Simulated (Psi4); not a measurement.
# C3O2 (carbon suboxide) at wB97M-V/6-311+G(d,p)

Aim: the vertical singlet–triplet gap of C3O2 (carbon suboxide) at wB97M-V/6-311+G**, from 2 runs. 

Program for the calculation: Psi4 1.11.

1 further run of the same task is left out (it didn't finish).

## (1) The molecule

C3O2 has 5 atoms, charge 0, and is taken as a singlet. SMILES: `O=C=C=C=O`. Geometry: relaxed at PBE0-D4/def2-TZVP.

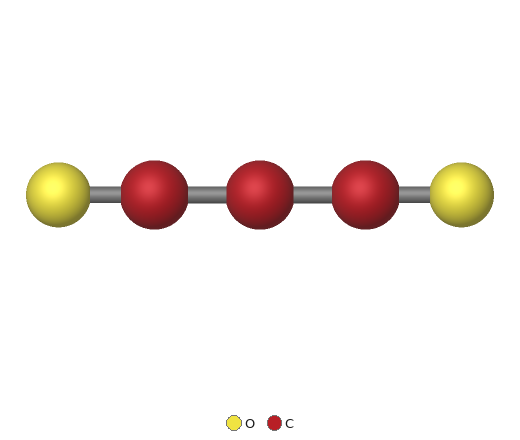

Viewed from a chosen angle; oxygen yellow, carbon red.

## (2) The energy at wB97M-V/6-311+G(d,p)

c3o2.xyz

```xyz
5
C3O2
O      0.309400    -2.066800     1.252900
C      0.166300    -1.090000     0.652600
C      0.008600    -0.014800    -0.008100
C     -0.146600     1.060500    -0.669200
O     -0.287900     2.037500    -1.269700
```

c3o2_ase.py

```python
import numpy as np
from ase.calculators.psi4 import Psi4
from ase.io import read

a = read('c3o2.xyz')
calc = Psi4(atoms=a, method='wb97m-v', basis='6-311+G**', memory='1600MB', num_threads=1, charge=0, multiplicity=1, label='c3o2', reference='rks')
calc.psi4.set_options({'puream': True, 'e_convergence': 1e-09, 'd_convergence': 1e-08, 'scf_type': 'pk', 'dft_radial_points': 99, 'dft_spherical_points': 590})
a.calc = calc

print(f'energy: {a.get_potential_energy():.6f} eV')
```

Started as:

```
$ python c3o2_ase.py
```

c3o2.dat:

```text
[...]
  Running in c1 symmetry.
[...]
  Nuclear repulsion =  123.055122810583683
[...]
  Multiplicity = 1
[...]
  Nalpha       = 17
  Nbeta        = 17
[...]
    Number of basis functions: 110
[...]
   @RKS iter   1:  -264.59314683399737   -8.19986e-01   5.49095e-03 ADIIS/DIIS
[...]
   @RKS iter  11:  -264.72495699888884   -5.17275e-12   1.71395e-09 DIIS
[...]
    Orbital Energies [Eh]
    ---------------------
    Doubly Occupied:
       1A    -19.422080     2A    -19.422063     3A    -10.511060
       4A    -10.511048     5A    -10.374943     6A     -1.280644
       7A     -1.279897     8A     -0.956929     9A     -0.825778
      10A     -0.656071    11A     -0.647939    12A     -0.610119
      13A     -0.610119    14A     -0.579821    15A     -0.579821
      16A     -0.386006    17A     -0.386006
[...]
  @RKS Final Energy:  -264.72495699888884
   => Energetics <=
    Nuclear Repulsion Energy =            123.0551228105836827
    One-Electron Energy =                -602.3642616189285945
    Two-Electron Energy =                 238.5432783867072999
    DFT Exchange-Correlation Energy =     -24.0981095167425572
    Empirical Dispersion Energy =           0.0000000000000000
    VV10 Nonlocal Energy =                  0.1390129394913590
    Total Energy =                       -264.7249569988888425
[...]
 Multipole Moments:
 ------------------------------------------------------------------------------------
     Multipole            Electronic (a.u.)      Nuclear  (a.u.)        Total (a.u.)
 ------------------------------------------------------------------------------------
 L = 1.  Multiply by 2.5417464519 to convert [e a0] to [Debye]
 Dipole X            :          0.0003586            0.0000067            0.0003653
 Dipole Y            :         -0.0002533            0.0000006           -0.0002527
 Dipole Z            :          0.0000271           -0.0000008            0.0000262
 Magnitude           :                                                    0.0004450
[...]
```

Standard output:

```text
energy: -7203.532995 eV
```

It took 2.1 min on 1 thread of Intel Xeon Platinum 8259CL at 2.50GHz (Skylake/Cascade Lake), shared host; peak memory 0.68 GiB.

## (3) The triplet, same level

input.json

```json
{
  "schema_name": "qcschema_input",
  "schema_version": 1,
  "molecule": {
    "schema_name": "qcschema_molecule",
    "schema_version": 2,
    "symbols": ["O", "C", "C", "C", "O"],
    "geometry": [0.58468126, -3.90568595, 2.36763786, 0.31426145, -2.05980148, 1.23323527, 0.01625164, -0.02796795, -0.01530678, -0.27703385, 2.00405456, -1.26460472, -0.54405215, 3.85031698, -2.39938526],
    "molecular_charge": 0,
    "molecular_multiplicity": 3,
    "fix_symmetry": "c1"
  },
  "driver": "energy",
  "model": {
    "method": "wb97m-v",
    "basis": "6-311+G**"
  },
  "keywords": {
    "reference": "uks",
    "puream": true,
    "e_convergence": 1e-09,
    "d_convergence": 1e-08,
    "scf_type": "pk",
    "dft_radial_points": 99,
    "dft_spherical_points": 590,
    "maxiter": 100
  }
}
```

Started as:

```
$ psi4 --qcschema input.json -n 1 --memory 1600MB
```

stdout:

```text
[...]
  Running in c1 symmetry.
[...]
  Nuclear repulsion =  123.055122933998661
[...]
  Multiplicity = 3
[...]
  Nalpha       = 18
  Nbeta        = 16
[...]
    Number of basis functions: 110
[...]
   @UKS iter   1:  -264.47968776824666   -7.06527e-01   4.41022e-03 ADIIS/DIIS
[...]
   @UKS iter  17:  -264.57344054659097   -5.75824e-11   9.23043e-09 DIIS
[...]
   @S^2 Observed:                2.005727621E+00
[...]
    Orbital Energies [Eh]
    ---------------------
    Alpha Occupied:
       1A    -19.421380     2A    -19.421375     3A    -10.467694
       4A    -10.467688     5A    -10.444958     6A     -1.278669
       7A     -1.277897     8A     -0.987335     9A     -0.847170
      10A     -0.657392    11A     -0.649636    12A     -0.631269
      13A     -0.611989    14A     -0.601420    15A     -0.576434
      16A     -0.455365    17A     -0.411908    18A     -0.230410
    Alpha Virtual:
      19A      0.015837    20A      0.025725    21A      0.051274
      22A      0.062451    23A      0.062553    24A      0.083710
      25A      0.109025    26A      0.109324    27A      0.116277
[...]
  @UKS Final Energy:  -264.57344054659097
   => Energetics <=
    Nuclear Repulsion Energy =            123.0551229339986605
    One-Electron Energy =                -602.2938585638225959
    Two-Electron Energy =                 238.6493982454025229
    DFT Exchange-Correlation Energy =     -24.1231675087838937
    Empirical Dispersion Energy =           0.0000000000000000
    VV10 Nonlocal Energy =                  0.1390643466143820
    Total Energy =                       -264.5734405465909731
[...]
 Multipole Moments:
 ------------------------------------------------------------------------------------
     Multipole            Electronic (a.u.)      Nuclear  (a.u.)        Total (a.u.)
 ------------------------------------------------------------------------------------
 L = 1.  Multiply by 2.5417464519 to convert [e a0] to [Debye]
 Dipole X            :         -0.0000759            0.0000067           -0.0000692
 Dipole Y            :         -0.0001161            0.0000006           -0.0001155
 Dipole Z            :          0.0001461           -0.0000008            0.0001452
 Magnitude           :                                                    0.0001980
[...]
```

The result, in JSON:

```text
{
 "driver": "energy",
 "model": {
  "method": "wb97m-v",
  "basis": "6-311+G**"
 },
 "success": true,
 "return_result": -264.573440546591,
 "properties": {
  "calcinfo_nbasis": 110,
  "calcinfo_nmo": 110,
  "calcinfo_nalpha": 18,
  "calcinfo_nbeta": 16,
  "calcinfo_natom": 5,
  "nuclear_repulsion_energy": 123.05512293399866,
  "return_energy": -264.573440546591,
  "scf_one_electron_energy": -602.2938585638226,
  "scf_two_electron_energy": 238.64939824540252,
  "scf_vv10_energy": 0.13906434661438202,
  "scf_xc_energy": -24.123167508783894,
  "scf_dipole_moment": [-6.91737666493053e-05, -0.00011551684232846693, 0.00014523915028685774],
  "scf_total_energy": -264.573440546591,
  "scf_iterations": 17
 }
}
```

It took 3.5 min on 1 thread of Intel Xeon Platinum 8259CL at 2.50GHz (Skylake/Cascade Lake), shared host; peak memory 0.68 GiB.

## (4) Results

Level: wB97M-V/6-311+G**.

| quantity | value |
| --- | --- |
| singlet: total energy | -264.72496 Eh |
| singlet: dipole moment | 0.00 D |
| singlet: HOMO energy | -10.50 eV |
| singlet: LUMO energy | 0.28 eV |
| singlet: HOMO–LUMO gap | 10.78 eV |
| triplet: total energy | -264.57344 Eh |
| triplet: dipole moment | 0.00 D |
| triplet: HOMO energy (highest over α and β) | -6.27 eV |
| triplet: LUMO energy (lowest over α and β) | -3.70 eV |
| triplet: ⟨S²⟩ | 2.006 |
| vertical energy of the triplet above the singlet | 4.123 eV |

In words: At this shape the triplet lies 4.12 eV (398 kJ/mol) above the singlet.
